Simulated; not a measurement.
# F2H2Si···H2O: what the fields show

The calculation's input:

```
crystal:
  periodic: [false, false, false]
  atoms:
    - { symbol: Si, position_ang: [0.253787, 0.100291, -0.109384] }
    - { symbol: H, position_ang: [0.120104, 0.029438, 1.351205] }
    - { symbol: F, position_ang: [1.811835, -0.068123, -0.456688] }
    - { symbol: H, position_ang: [-0.221804, 1.341065, -0.744089] }
    - { symbol: F, position_ang: [-0.489584, -1.176421, -0.7427] }
    - { symbol: O, position_ang: [-2.376943, 0.046328, 1.050769] }
    - { symbol: H, position_ang: [-2.599237, -0.790409, 0.610275] }
    - { symbol: H, position_ang: [-1.698958, -0.217868, 1.717812] }
basis:
  gaussian: { orbitals: "6-31G*" }
hamiltonian:
  xc: b3lyp
  dispersion: d4
relax:
  f_tol: 0.03
  max_steps: 50
output:
  orbitals: {}
```

Launched as:

```sh
dft run input.yaml --threads 2 --pin off --max-ram 3072MiB --backend cpu --events-out ev --progress --plain --runs-dir out
```

The fields are those of the run's last geometry, not of the input's.

Theory: RKS B3LYP-D4/6-31G*.

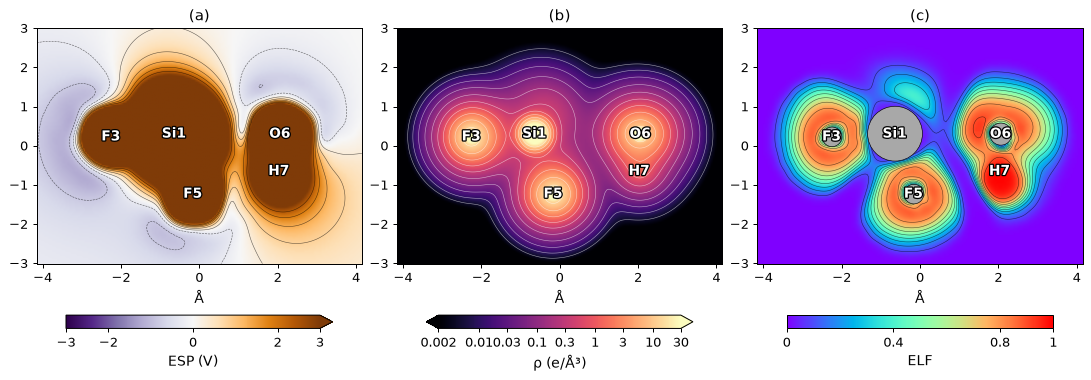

Figure 1. (a) molecular electrostatic potential; (b) electron density; (c) electron localisation function on the plane of atoms F3, Si1 and F5. Grey discs cover the atomic cores in the ELF map.

### Describe what can be read from this map.

- The section cuts through Si, F, O and H sites.
- Si1···O6 (2.70 Å): the density falls to about 0.13 e/Å³ on the way; the ELF is about 0.10 at the midpoint.
- Si–F (1.61 Å): the density is about 1.1 e/Å³ at the midpoint; the ELF peaks at about 0.85 in the valence shell of F, 0.5 Å from its nucleus, and is about 0.45 at the midpoint.
- O–H (0.97 Å): the density is about 3.6 e/Å³ at the midpoint; the ELF climbs to about 1 towards the hydrogen, as it does in any bond to H; a covalent bond by its length.
- The ELF also peaks beside F5, F3 and O6, away from the bonds: lone-pair regions.
- Outside the dense part of the complex the potential is most negative (−1.2 V) near F3.

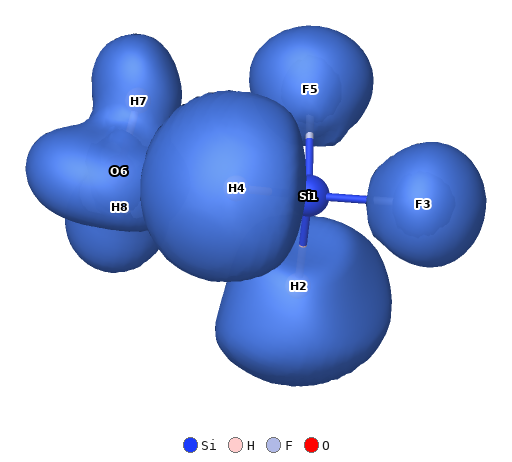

Figure 2. Isosurface of the ELF at 0.75 (blue), seen at a tilt. Core shells and regions of very low density are left out.

### What do the ELF domains correspond to?

The ELF exceeds this value in two regions around hydrogen nuclei, two regions wrapped around F (its lone pairs, merged into a ring or cap) and one joined region spread over several atoms (H, O), in which their bonds and any lone pairs are merged.

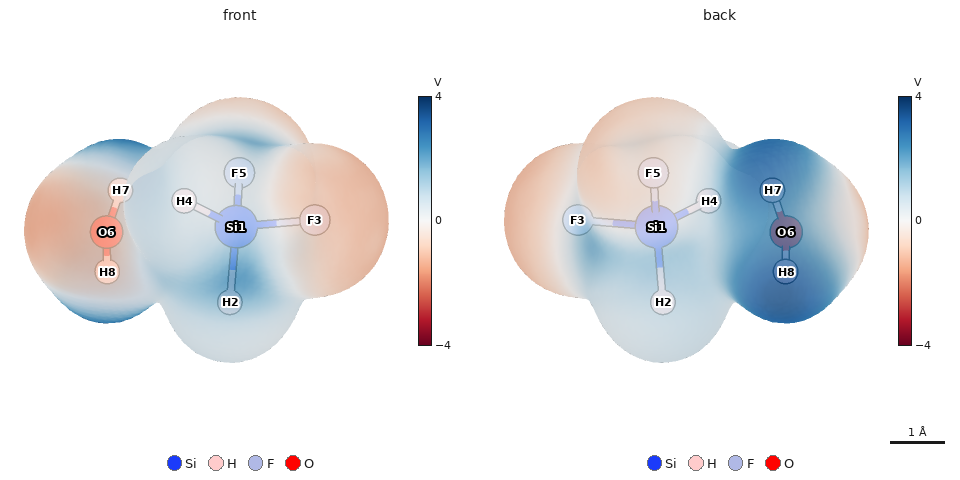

Figure 3. The electrostatic potential painted on the density surface at 0.004 e/bohr³, seen from the front and from behind; the colour scale runs from red (negative) to blue (positive).

### Where is the surface potential most negative and most positive?

The most negative region (about −1.5 V) lies over O6, the most positive (about +3.4 V) over H8. O6 is a likely acceptor of a hydrogen bond.

Time and hardware: the B3LYP-D4/6-31G* relaxation behind this (8 atoms in its input) took 19 s of wall time on 2 threads of Arm Neoverse V1, with a peak memory of 0.14 GiB. The host was shared with other jobs. The program was a development build.
